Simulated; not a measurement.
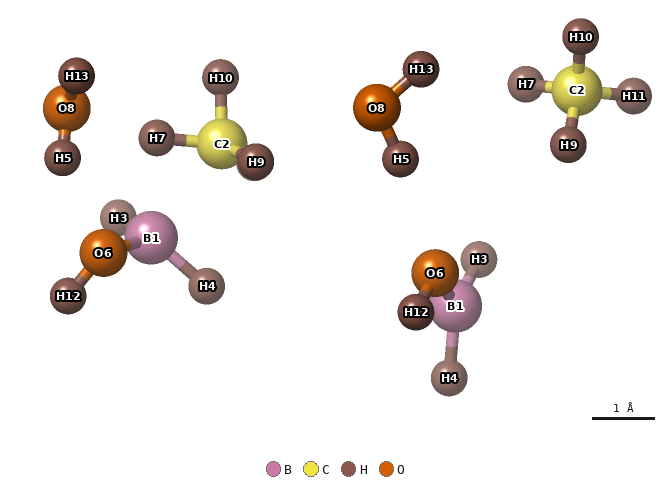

Two geometries of CH$_{9}$BO$_{2}$ (started from a transition state, displaced along its imaginary mode), drawn at one scale. One is the start of a relaxation, the other its converged end. A ball-and-stick model, seen from a free direction.

Method: RKS PBE0-D4/def2-TZVP. Settings: force threshold 0.005 eV/Å; at most 200 steps.

**Which one is relaxed?**

The right one is the relaxed one. After 55 accepted moves (67 points after the start) the energy has fallen by 235.3 kJ/mol. The largest force component goes from 12 to 0.0048 eV/Å. The line search rejected the trial steps at points 10, 14, 18, 24, 26, 33, 38, 40 and more of the run, counted from 0. The atom that moves furthest after the best rigid fit is H4 (2.16 Å). By element the largest moves are H 2.16 Å, B 1.26 Å, C 0.93 Å, O 0.69 Å. Among the contacts that change: B1–C2 1.954 → 4.102 Å, B1–H7 1.696 → 3.810 Å, H5–O8 0.832 → 0.965 Å, O6–H12 0.920 → 0.961 Å. Bond angles that change, for instance: H7–C2–H10 84.2° → 109.8°, H7–C2–H11 126.3° → 109.3°, H3–B1–H4 113.6° → 123.2°.

Timing: the PBE0-D4/def2-TZVP run behind this (13 atoms in its input) needed 84 s of wall time on 4 threads (processor not recorded). The program was a development build.
